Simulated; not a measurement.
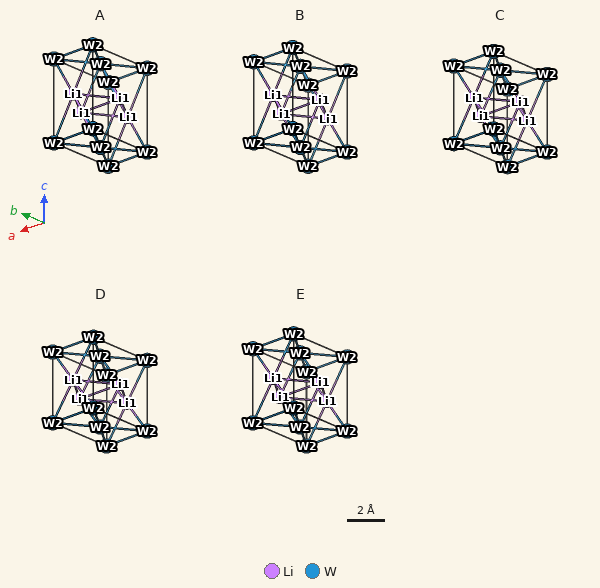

5 geometries from one relaxation of solid LiW (a generated structure, set up in Cmmm) (coarse preliminary run), in shuffled order. The picture is a ball-and-stick view of the conventional cell (2 times the calculation's cell), seen from a free direction. Lengths and directions refer to the drawn axes.

Computed with DFT PBE, scalar-relativistic, plane waves, PAW. Settings: plane-wave cutoff 420 eV; k-point mesh 8 × 8 × 4; occupations gaussian; smearing width 0.1 eV; no spin polarisation; cell and atoms relaxed; force threshold 0.04 eV/Å; at most 70 steps.

Order the frames from highest to lowest energy.

D, E, C, B, A. They are steps 0, 1, 2, 3, 8, at +0.403 eV per cell of the calculation, +0.223 eV per cell of the calculation, +93.8 meV per cell of the calculation, +18.5 meV per cell of the calculation relative to the last. After 6 accepted moves (8 points after the start) the energy has fallen by 0.403 eV per cell of the calculation. All forces vanish by symmetry, so only the cell relaxes. The pressure goes from 8.30 to 0.00 GPa. At 2 points the geometry stayed and the basis and grid were re-selected for the new cell (energy shift of 4.2 meV per cell of the calculation at most each time). The atoms keep their places relative to the cell (all moves are under 0.005 Å). Cell: a 3.023 → 2.887 Å (−4.5 %), b 4.336 → 4.389 Å (+1.2 %), c 4.208 → 4.990 Å (+18.6 %). Volume +14.6 %. Among the contacts that change: Li1–W2 2.591 → 2.883 Å, W2–W2 3.023 → 2.887 Å, Li1–Li1 3.023 → 2.887 Å, Li1–Li1 (another image) 2.643 → 2.627 Å. The space group stays Cmmm (No. 65).

Limits of the set-up: the k-point mesh may be coarse for a cell with partly filled bands.

Cost: the PBE cell relaxation behind this (2 atoms in its input) took 13 s (wall time) on one thread of Arm Neoverse V2, with a peak memory of 0.3 GiB. The command was `dft run input.yaml --threads 1 --pin off --max-ram 2048MiB --backend cpu --events-out ev --progress --plain --runs-dir out`. The host was shared with other jobs. The program was a development build.
